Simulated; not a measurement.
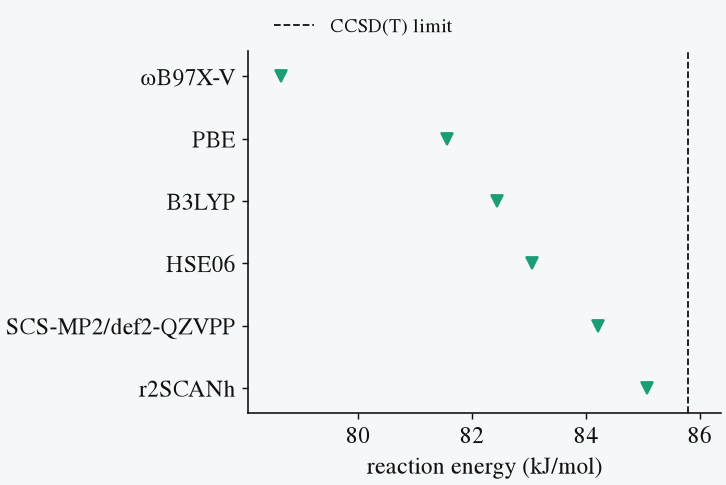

Electronic reaction energy of C₃H₁₀AlN (C[CH](C)[AlH][NH2]) → C₃H₁₀AlN (CC[N](C)[AlH2]) (SMILES in brackets) at several levels (functionals in def2-TZVPP unless a basis is named), isolated molecules at PBE0-D4 triple-zeta geometries, minima by their frequencies, no zero-point or thermal terms. The line is frozen-core CCSD(T) at the basis limit (MP2 extrapolated from triple and quadruple zeta, plus CCSD(T) less MP2 in a smaller set). No dispersion term is added to PBE, B3LYP, HSE06 and r2SCANh. The distance of SCS-MP2/def2-QZVPP to the limit includes basis error. The limit lies 4.6 kJ/mol from CCSD(T)/def2-TZVPP, so the line itself is uncertain by a part of that.

**Which level comes closest to the line (CCSD(T) limit), and which misses most?**

Closest r2SCANh (85.1 kJ/mol), against 85.8 kJ/mol; farthest ωB97X-V (78.6 kJ/mol).

**Give the values.**

| level | kJ/mol | less CCSD(T) limit |
| --- | --- | --- |
| ωB97X-V | 78.6 | −7.2 |
| PBE | 81.6 | −4.2 |
| B3LYP | 82.4 | −3.4 |
| HSE06 | 83.1 | −2.7 |
| SCS-MP2/def2-QZVPP | 84.2 | −1.6 |
| r2SCANh | 85.1 | −0.7 |
| CCSD(T) limit | 85.8 | 0.0 |

Known limits of this run: one conformer of each flexible molecule.
